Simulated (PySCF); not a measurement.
**C3H6BNO2: core binding energies at several levels of theory**

Aim: compute the core binding energies of C3H6BNO2 (`N#CCCB(O)O`) at several levels, and see how far they spread and what each costs.

Computed with PySCF 2.14.0, with density-fitted response routines of our own, on a single molecule in the gas phase. Atoms are numbered from 0 throughout.

## 1. The molecule as given

13 atoms, charge 0, multiplicity 1; geometry from: GFN2-xTB. The atoms were then displaced at random by about 0.01 Å, so the start is not that level's minimum.

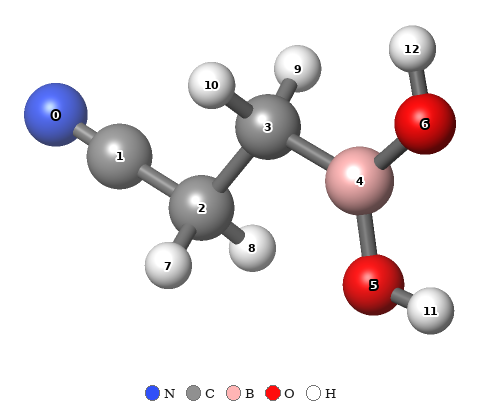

As it starts; nitrogen blue, carbon grey, boron pink, oxygen red, hydrogen white, atoms numbered.

## 2. Optimising the geometry at PBE0-D3(BJ)/def2-SVP

What the job is given:

```
{"job": {"xc": "PBE0", "basis": "def2-SVP", "d3": "d3bj", "grid": 1, "shake": 0.01, "kind": "geom"}, "charge": 0, "multiplicity": 1}
N     -3.353900     1.129920     0.251290
C     -2.465140     0.486460     0.071420
C     -1.305700    -0.314030    -0.149440
C      0.013780     0.561750    -0.139950
B      1.323610    -0.290420    -0.376210
O      1.239320    -1.610030    -0.546140
O      2.566970     0.289950    -0.388560
H     -1.206900    -1.061320     0.641110
H     -1.380540    -0.825140    -1.078220
H     -0.118600     1.321760    -0.902320
H      0.025660     1.095070     0.822770
H      2.093000    -2.048290    -0.667880
H      2.574270     1.247450    -0.270690
```

The run is started by

```sh
> OMP_NUM_THREADS=1 python probes_run.py task.json out
```

One launch serves the whole session: the jobs run in the order shown.

Log:

```text
step   0  E = -347.42805927  max force = 0.104957
step   1  E = -347.43740374  max force = 0.011500
step   2  E = -347.43788488  max force = 0.003492
step   3  E = -347.43795148  max force = 0.001333
step   4  E = -347.43798087  max force = 0.002356
step   5  E = -347.43800179  max force = 0.001203
step   6  E = -347.43802848  max force = 0.001567
step   7  E = -347.43804047  max force = 0.001910
step   8  E = -347.43805244  max force = 0.001093
step   9  E = -347.43805663  max force = 0.000372
optimisation converged
```

It took 48 s on 1 thread of Arm Neoverse V2, shared host; peak memory 0.49 GiB.

Step by step:

| step | energy from step 0 (eV) | largest force component (eV/Å) |
| --- | --- | --- |
| 0 | 0.0000 | 5.3971 |
| 1 | -0.2543 | 0.5914 |
| 2 | -0.2674 | 0.1796 |
| 3 | -0.2692 | 0.0685 |
| 4 | -0.2700 | 0.1212 |
| 5 | -0.2705 | 0.0619 |
| 6 | -0.2713 | 0.0806 |
| 7 | -0.2716 | 0.0982 |
| 8 | -0.2719 | 0.0562 |
| 9 | -0.2720 | 0.0191 |

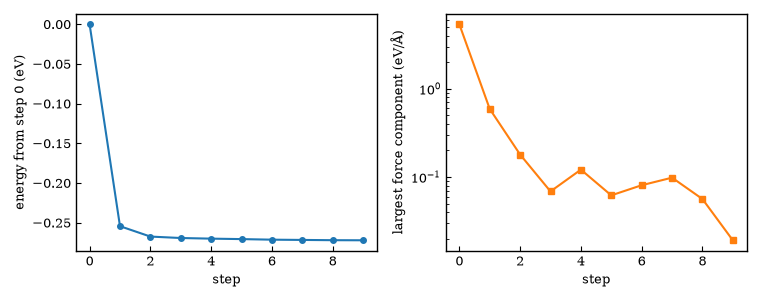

Energy and largest force along the relaxation.

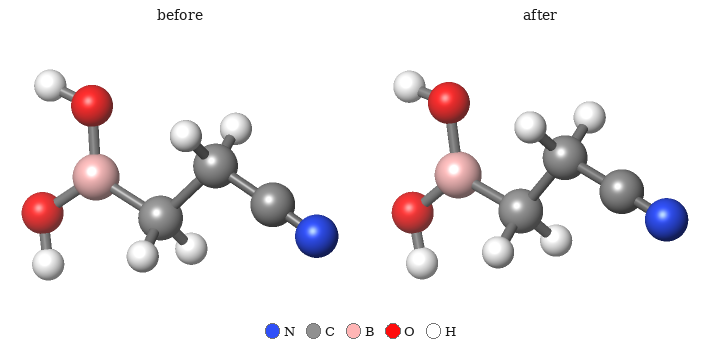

Before and after, at one scale.

Distances of close pairs at the start and the end, largest changes first:

```csv
bond,before (Å),after (Å),change (Å)
C2–C3,1.584,1.530,-0.054
N0–C1,1.112,1.158,+0.046
C2–H8,1.063,1.102,+0.039
C1–C2,1.426,1.458,+0.032
B4–O5,1.333,1.358,+0.025
C3–H9,1.085,1.104,+0.020
C2–H7,1.092,1.101,+0.009
B4–O6,1.372,1.364,-0.008
```

The final coordinates are the input of the step that follows.

```
                         at the end point                value
rotational constants (GHz, main isotopes)  8.023, 1.125, 0.999
                        dipole moment (D)                 4.60
```

## 3. Core-electron binding energies: SCAN, X2C

What the job is given:

```
{"job": {"kind": "xps"}, "charge": 0, "multiplicity": 1}
N     -3.421678     0.854300     0.658312
C     -2.452176     0.286786     0.379030
C     -1.215451    -0.399035     0.022326
C     -0.025365     0.549026    -0.137918
B      1.327607    -0.188129    -0.497168
O      1.321844    -1.540758    -0.617184
O      2.505540     0.470550    -0.692980
H     -1.003190    -1.159495     0.790256
H     -1.388449    -0.960253    -0.909585
H     -0.247504     1.298606    -0.918014
H      0.115731     1.133288     0.788748
H      2.195505    -1.884075    -0.837226
H      2.440562     1.424095    -0.592961
```

Method: delta-SCF UKS SCAN, pcX-2 on the ionised atom, pcseg-1 elsewhere, spin-free X2C.

Log:

```text
ground state, core basis on atom 0 (N), 159 functions
  cycle   1  E = -347.90140630  |g| = 9.27e-01
  cycle   2  E = -347.53046582  |g| = 1.64e+00
  cycle   3  E = -348.03171881  |g| = 4.26e-01
  cycle   4  E = -348.07164347  |g| = 9.51e-02
  cycle   5  E = -348.07330375  |g| = 3.29e-02
  cycle   6  E = -348.07353403  |g| = 8.23e-03
  cycle   7  E = -348.07354693  |g| = 3.99e-03
  cycle   8  E = -348.07354968  |g| = 1.84e-03
  cycle   9  E = -348.07355103  |g| = 4.74e-04
  E(ground) = -348.08947231 Eh
hole in N 1s of atom 0
  cycle   1  E = -332.49584881  |g| = 1.84e+00
  cycle   2  E = -327.19243967  |g| = 3.11e+00
  cycle   3  E = -332.37759255  |g| = 1.30e+00
  cycle   4  E = -332.98700521  |g| = 7.14e-01
  cycle   5  E = -333.13274118  |g| = 3.89e-01
  cycle   6  E = -333.19128860  |g| = 7.64e-02
  cycle   7  E = -333.19489901  |g| = 2.85e-02
  cycle   8  E = -333.19526076  |g| = 1.54e-02
  cycle   9  E = -333.19542603  |g| = 6.85e-03
  cycle  10  E = -333.19548919  |g| = 4.15e-03
  cycle  11  E = -333.19551434  |g| = 1.75e-03
  cycle  12  E = -333.19551816  |g| = 6.41e-04
  cycle  13  E = -333.19551900  |g| = 4.22e-04
  E(ion) = -333.21104195 Eh   <S^2> = 0.8088   hole on atom = 1.000   binding energy = 404.863 eV
ground state, core basis on atom 1 (C), 159 functions
  cycle   1  E = -348.06374426  |g| = 5.81e-02
  cycle   2  E = -348.06341504  |g| = 4.26e-02
  cycle   3  E = -348.06294216  |g| = 6.23e-02
  cycle   4  E = -348.06380698  |g| = 6.93e-03
  cycle   5  E = -348.06381931  |g| = 7.11e-04
  cycle   6  E = -348.06381938  |g| = 3.70e-04
  E(ground) = -348.08338822 Eh
hole in C 1s of atom 1
  cycle   1  E = -336.79003717  |g| = 1.50e+00
  cycle   2  E = -329.60778429  |g| = 3.12e+00
  cycle   3  E = -332.43382824  |g| = 2.04e+00
  cycle   4  E = -336.81567579  |g| = 1.08e+00
  cycle   5  E = -337.30677338  |g| = 2.38e-01
  cycle   6  E = -337.31187451  |g| = 1.77e-01
  cycle   7  E = -337.32823732  |g| = 6.04e-02
  cycle   8  E = -337.33006438  |g| = 2.83e-02
  cycle   9  E = -337.33046999  |g| = 1.04e-02
  cycle  10  E = -337.33056277  |g| = 4.71e-03
  cycle  11  E = -337.33059388  |g| = 3.21e-03
  cycle  12  E = -337.33061454  |g| = 2.20e-03
  cycle  13  E = -337.33062099  |g| = 1.34e-03
  cycle  14  E = -337.33062262  |g| = 3.39e-04
  E(ion) = -337.34820700 Eh   <S^2> = 0.8184   hole on atom = 1.000   binding energy = 292.119 eV
ground state, core basis on atom 2 (C), 159 functions
  cycle   1  E = -348.05989187  |g| = 6.12e-02
  cycle   2  E = -348.05909372  |g| = 6.46e-02
  cycle   3  E = -348.05923224  |g| = 5.94e-02
  cycle   4  E = -348.06002591  |g| = 9.05e-03
  cycle   5  E = -348.06004448  |g| = 6.73e-04
  cycle   6  E = -348.06004465  |g| = 3.00e-04
  E(ground) = -348.07747088 Eh
hole in C 1s of atom 2
  cycle   1  E = -336.76545819  |g| = 1.51e+00
  cycle   2  E = -335.55897692  |g| = 2.16e+00
  cycle   3  E = -336.92753460  |g| = 9.26e-01
  cycle   4  E = -337.17655644  |g| = 5.67e-01
  cycle   5  E = -337.31969282  |g| = 9.76e-02
  cycle   6  E = -337.32272920  |g| = 4.74e-02
  cycle   7  E = -337.32351004  |g| = 1.63e-02
  cycle   8  E = -337.32362507  |g| = 5.26e-03
  cycle   9  E = -337.32364508  |g| = 3.12e-03
  cycle  10  E = -337.32365411  |g| = 1.97e-03
  cycle  11  E = -337.32366095  |g| = 8.37e-04
  cycle  12  E = -337.32366336  |g| = 4.31e-04
  E(ion) = -337.33998673 Eh   <S^2> = 0.7699   hole on atom = 1.000   binding energy = 292.182 eV
ground state, core basis on atom 3 (C), 159 functions
  cycle   1  E = -348.05880496  |g| = 5.82e-02
  cycle   2  E = -348.05876961  |g| = 2.16e-02
  cycle   3  E = -348.05879074  |g| = 1.98e-02
  cycle   4  E = -348.05887666  |g| = 5.08e-03
  cycle   5  E = -348.05888243  |g| = 1.02e-03
  cycle   6  E = -348.05888261  |g| = 1.98e-04
  E(ground) = -348.07650145 Eh
hole in C 1s of atom 3
  cycle   1  E = -336.80349066  |g| = 1.51e+00
  cycle   2  E = -336.02899395  |g| = 1.88e+00
  cycle   3  E = -337.23296818  |g| = 5.52e-01
  cycle   4  E = -337.19547110  |g| = 6.04e-01
  cycle   5  E = -337.36131277  |g| = 1.22e-01
  cycle   6  E = -337.36679554  |g| = 5.10e-02
  cycle   7  E = -337.36770942  |g| = 1.04e-02
  cycle   8  E = -337.36774952  |g| = 6.07e-03
  cycle   9  E = -337.36776259  |g| = 3.20e-03
  cycle  10  E = -337.36776649  |g| = 9.65e-04
  cycle  11  E = -337.36776803  |g| = 3.84e-04
  E(ion) = -337.38332156 Eh   <S^2> = 0.7680   hole on atom = 1.000   binding energy = 290.976 eV
ground state, core basis on atom 4 (B), 159 functions
  cycle   1  E = -348.05741352  |g| = 5.51e-02
  cycle   2  E = -348.05722335  |g| = 4.71e-02
  cycle   3  E = -348.05760945  |g| = 2.01e-02
  cycle   4  E = -348.05767515  |g| = 7.79e-03
  cycle   5  E = -348.05768642  |g| = 3.82e-03
  cycle   6  E = -348.05768844  |g| = 4.11e-04
  E(ground) = -348.07587185 Eh
hole in B 1s of atom 4
  cycle   1  E = -340.40426901  |g| = 1.18e+00
  cycle   2  E = -338.00547587  |g| = 2.03e+00
  cycle   3  E = -340.51758285  |g| = 6.82e-01
  cycle   4  E = -340.69137415  |g| = 4.61e-01
  cycle   5  E = -340.74311092  |g| = 3.10e-01
  cycle   6  E = -340.78702356  |g| = 7.84e-02
  cycle   7  E = -340.78927956  |g| = 2.73e-02
  cycle   8  E = -340.78952730  |g| = 1.06e-02
  cycle   9  E = -340.78956197  |g| = 7.06e-03
  cycle  10  E = -340.78958093  |g| = 2.52e-03
  cycle  11  E = -340.78958343  |g| = 1.01e-03
  cycle  12  E = -340.78958520  |g| = 2.79e-04
  E(ion) = -340.80736458 Eh   <S^2> = 0.7694   hole on atom = 1.000   binding energy = 197.786 eV
ground state, core basis on atom 5 (O), 159 functions
  cycle   1  E = -348.08872089  |g| = 1.00e-01
  cycle   2  E = -348.08787531  |g| = 8.28e-02
  cycle   3  E = -348.08846760  |g| = 5.77e-02
  cycle   4  E = -348.08900544  |g| = 1.29e-02
  cycle   5  E = -348.08904168  |g| = 2.49e-03
  cycle   6  E = -348.08904312  |g| = 7.02e-04
  cycle   7  E = -348.08904193  |g| = 1.05e-04
  E(ground) = -348.10350324 Eh
hole in O 1s of atom 5
  cycle   1  E = -327.46049103  |g| = 2.22e+00
  cycle   2  E = -324.96232302  |g| = 2.55e+00
  cycle   3  E = -327.73709368  |g| = 9.79e-01
  cycle   4  E = -328.06048696  |g| = 6.55e-01
  cycle   5  E = -328.15539213  |g| = 4.68e-01
  cycle   6  E = -328.25754776  |g| = 8.23e-02
  cycle   7  E = -328.26042254  |g| = 3.56e-02
  cycle   8  E = -328.26090867  |g| = 1.33e-02
  cycle   9  E = -328.26097171  |g| = 3.87e-03
  cycle  10  E = -328.26097856  |g| = 1.20e-03
  cycle  11  E = -328.26097894  |g| = 3.99e-04
  E(ion) = -328.27616357 Eh   <S^2> = 0.7610   hole on atom = 1.000   binding energy = 539.529 eV
```

Wall time 36 s (1 thread of Arm Neoverse V2, shared host); peak memory 0.61 GiB.

Binding energies by hole, beside the orbital energy of the ground state; the difference holds orbital relaxation and, for a density functional, its self-interaction error:

```csv
hole,stands for,environment,ΔSCF (eV),−ε (eV),⟨S²⟩
N1s on N0,N0,nitrile nitrogen,404.86,385.7,0.809
C1s on C1,C1,nitrile carbon,292.12,274.4,0.818
C1s on C2,C2,sp3 CH2 α to a nitrile,292.18,275.0,0.770
C1s on C3,C3,sp3 CH2 bonded to B,290.98,273.9,0.768
B1s on B4,B4,"boron bonded to C, 2 O",197.79,181.3,0.769
O1s on O5,"O5, O6","oxygen bonded to B, H",539.53,517.3,0.761
```

Each hole run stands for the others of its class of like atoms.

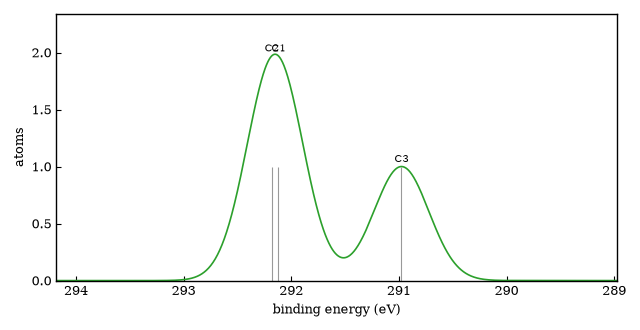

The C1s photoelectron lines, weighted by the number of atoms. Lines are broadened to a width of 0.60 eV (Gaussian).

## 4. Core holes by ΔSCF: B3LYP, X2C

Settings changed since step 3:

```diff
@@ -1,2 +1,2 @@
-{"job": {"kind": "xps"}, "charge": 0, "multiplicity": 1}
+{"job": {"kind": "xps", "xc": "B3LYP"}, "charge": 0, "multiplicity": 1}
 N     -3.421678     0.854300     0.658312
```

With the program's defaults for keys left out, this is: delta-SCF UKS B3LYP, pcX-2 on the ionised atom, pcseg-1 elsewhere, spin-free X2C.

Log:

```text
ground state, core basis on atom 0 (N), 159 functions
  cycle   1  E = -348.06681143  |g| = 9.45e-01
  cycle   2  E = -347.71085259  |g| = 1.63e+00
  cycle   3  E = -348.21987257  |g| = 3.33e-01
  cycle   4  E = -348.24256853  |g| = 8.30e-02
  cycle   5  E = -348.24384769  |g| = 2.42e-02
  cycle   6  E = -348.24398239  |g| = 4.57e-03
  cycle   7  E = -348.24398610  |g| = 1.38e-03
  cycle   8  E = -348.24398638  |g| = 4.35e-04
  E(ground) = -348.24432898 Eh
hole in N 1s of atom 0
  cycle   1  E = -332.67252973  |g| = 1.85e+00
  cycle   2  E = -329.18263928  |g| = 2.89e+00
  cycle   3  E = -332.91257247  |g| = 9.75e-01
  cycle   4  E = -333.23415085  |g| = 5.79e-01
  cycle   5  E = -333.33942959  |g| = 2.36e-01
  cycle   6  E = -333.36002103  |g| = 4.51e-02
  cycle   7  E = -333.36106899  |g| = 1.64e-02
  cycle   8  E = -333.36117986  |g| = 6.93e-03
  cycle   9  E = -333.36120895  |g| = 2.92e-03
  cycle  10  E = -333.36121928  |g| = 1.66e-03
  cycle  11  E = -333.36122206  |g| = 8.51e-04
  cycle  12  E = -333.36122289  |g| = 4.22e-04
  E(ion) = -333.36156069 Eh   <S^2> = 0.7743   hole on atom = 1.000   binding energy = 404.981 eV
ground state, core basis on atom 1 (C), 159 functions
  cycle   1  E = -348.23630173  |g| = 5.41e-02
  cycle   2  E = -348.23488382  |g| = 8.90e-02
  cycle   3  E = -348.23643673  |g| = 2.48e-02
  cycle   4  E = -348.23656769  |g| = 3.66e-03
  cycle   5  E = -348.23657027  |g| = 5.21e-04
  cycle   6  E = -348.23657051  |g| = 1.20e-04
  E(ground) = -348.23698353 Eh
hole in C 1s of atom 1
  cycle   1  E = -336.96287478  |g| = 1.51e+00
  cycle   2  E = -331.79671496  |g| = 3.19e+00
  cycle   3  E = -336.87494873  |g| = 1.15e+00
  cycle   4  E = -337.28225227  |g| = 7.33e-01
  cycle   5  E = -337.45774872  |g| = 2.94e-01
  cycle   6  E = -337.48871106  |g| = 9.25e-02
  cycle   7  E = -337.49275948  |g| = 2.66e-02
  cycle   8  E = -337.49310671  |g| = 9.08e-03
  cycle   9  E = -337.49317736  |g| = 4.94e-03
  cycle  10  E = -337.49321133  |g| = 3.12e-03
  cycle  11  E = -337.49323989  |g| = 1.65e-03
  cycle  12  E = -337.49324479  |g| = 4.31e-04
  E(ion) = -337.49360595 Eh   <S^2> = 0.7820   hole on atom = 1.000   binding energy = 292.342 eV
ground state, core basis on atom 2 (C), 159 functions
  cycle   1  E = -348.23136413  |g| = 4.32e-02
  cycle   2  E = -348.23134879  |g| = 1.85e-02
  cycle   3  E = -348.23138617  |g| = 1.32e-02
  cycle   4  E = -348.23142705  |g| = 1.64e-03
  cycle   5  E = -348.23142590  |g| = 2.49e-04
  E(ground) = -348.23179961 Eh
hole in C 1s of atom 2
  cycle   1  E = -336.94169322  |g| = 1.52e+00
  cycle   2  E = -336.16144997  |g| = 1.92e+00
  cycle   3  E = -337.28249467  |g| = 6.96e-01
  cycle   4  E = -337.38607207  |g| = 4.92e-01
  cycle   5  E = -337.49043841  |g| = 5.59e-02
  cycle   6  E = -337.49162570  |g| = 2.30e-02
  cycle   7  E = -337.49181372  |g| = 7.63e-03
  cycle   8  E = -337.49183774  |g| = 1.74e-03
  cycle   9  E = -337.49184036  |g| = 8.83e-04
  cycle  10  E = -337.49184086  |g| = 5.25e-04
  cycle  11  E = -337.49184067  |g| = 1.57e-04
  E(ion) = -337.49221860 Eh   <S^2> = 0.7595   hole on atom = 1.000   binding energy = 292.239 eV
ground state, core basis on atom 3 (C), 159 functions
  cycle   1  E = -348.23082239  |g| = 4.23e-02
  cycle   2  E = -348.23080404  |g| = 1.63e-02
  cycle   3  E = -348.23079256  |g| = 1.79e-02
  cycle   4  E = -348.23085295  |g| = 6.94e-03
  cycle   5  E = -348.23086351  |g| = 4.98e-04
  E(ground) = -348.23127778 Eh
hole in C 1s of atom 3
  cycle   1  E = -336.97962622  |g| = 1.52e+00
  cycle   2  E = -336.41410629  |g| = 1.77e+00
  cycle   3  E = -337.46941560  |g| = 3.98e-01
  cycle   4  E = -337.45724496  |g| = 4.23e-01
  cycle   5  E = -337.53402814  |g| = 6.97e-02
  cycle   6  E = -337.53584106  |g| = 2.68e-02
  cycle   7  E = -337.53610096  |g| = 4.27e-03
  cycle   8  E = -337.53611054  |g| = 1.89e-03
  cycle   9  E = -337.53611190  |g| = 1.22e-03
  cycle  10  E = -337.53611256  |g| = 3.39e-04
  E(ion) = -337.53653816 Eh   <S^2> = 0.7595   hole on atom = 1.000   binding energy = 291.019 eV
ground state, core basis on atom 4 (B), 159 functions
  cycle   1  E = -348.23133174  |g| = 3.68e-02
  cycle   2  E = -348.23133103  |g| = 2.21e-02
  cycle   3  E = -348.23140412  |g| = 1.21e-02
  cycle   4  E = -348.23142936  |g| = 3.16e-03
  cycle   5  E = -348.23143083  |g| = 4.09e-04
  E(ground) = -348.23183156 Eh
hole in B 1s of atom 4
  cycle   1  E = -340.56075955  |g| = 1.18e+00
  cycle   2  E = -338.34028133  |g| = 1.95e+00
  cycle   3  E = -340.71471686  |g| = 6.41e-01
  cycle   4  E = -340.88854883  |g| = 3.70e-01
  cycle   5  E = -340.92041272  |g| = 2.54e-01
  cycle   6  E = -340.94891423  |g| = 6.42e-02
  cycle   7  E = -340.95053924  |g| = 2.04e-02
  cycle   8  E = -340.95068326  |g| = 5.89e-03
  cycle   9  E = -340.95069736  |g| = 2.63e-03
  cycle  10  E = -340.95069947  |g| = 9.56e-04
  cycle  11  E = -340.95070126  |g| = 5.05e-04
  cycle  12  E = -340.95070038  |g| = 1.15e-04
  E(ion) = -340.95104989 Eh   <S^2> = 0.7593   hole on atom = 1.000   binding energy = 198.120 eV
ground state, core basis on atom 5 (O), 159 functions
  cycle   1  E = -348.25982371  |g| = 6.78e-02
  cycle   2  E = -348.25966871  |g| = 3.96e-02
  cycle   3  E = -348.25972001  |g| = 3.56e-02
  cycle   4  E = -348.25993090  |g| = 4.54e-03
  cycle   5  E = -348.25993495  |g| = 1.81e-03
  cycle   6  E = -348.25993616  |g| = 2.31e-04
  E(ground) = -348.26005552 Eh
hole in O 1s of atom 5
  cycle   1  E = -327.64549156  |g| = 2.23e+00
  cycle   2  E = -326.64134226  |g| = 2.31e+00
  cycle   3  E = -328.27572200  |g| = 5.87e-01
  cycle   4  E = -328.33586424  |g| = 4.84e-01
  cycle   5  E = -328.41942234  |g| = 2.13e-01
  cycle   6  E = -328.43961921  |g| = 4.60e-02
  cycle   7  E = -328.44034387  |g| = 2.13e-02
  cycle   8  E = -328.44051556  |g| = 4.05e-03
  cycle   9  E = -328.44052474  |g| = 1.02e-03
  cycle  10  E = -328.44052513  |g| = 4.79e-04
  E(ion) = -328.44062477 Eh   <S^2> = 0.7563   hole on atom = 1.000   binding energy = 539.314 eV
```

Wall time 43 s (1 thread of Arm Neoverse V2, shared host); peak memory 0.7 GiB.

The holes in one table. −ε is the ground-state orbital energy:

```
     hole  stands for             environment  ΔSCF (eV)  −ε (eV)   ⟨S²⟩
N1s on N0          N0        nitrile nitrogen     404.98    389.6  0.774
C1s on C1          C1          nitrile carbon     292.34    277.8  0.782
C1s on C2          C2  sp3 CH2 α to a nitrile     292.24    278.3  0.760
C1s on C3          C3     sp3 CH2 bonded to B     291.02    277.2  0.760
B1s on B4          B4  boron bonded to C, 2 O     198.12    185.0  0.759
O1s on O5      O5, O6   oxygen bonded to B, H     539.31    521.5  0.756
```

Each hole run stands for the others of its class of like atoms.

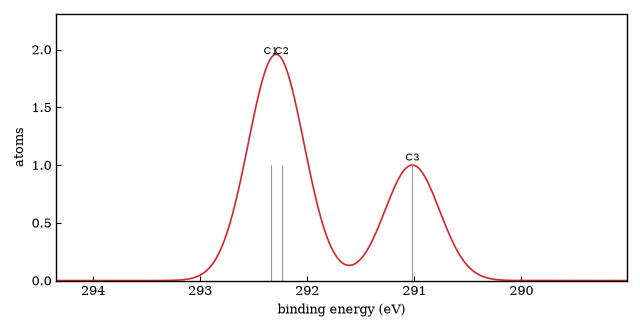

The C1s photoelectron lines, weighted by the number of atoms. Lines are broadened to a width of 0.60 eV (Gaussian).

(Part 1 of 4 ends here.)
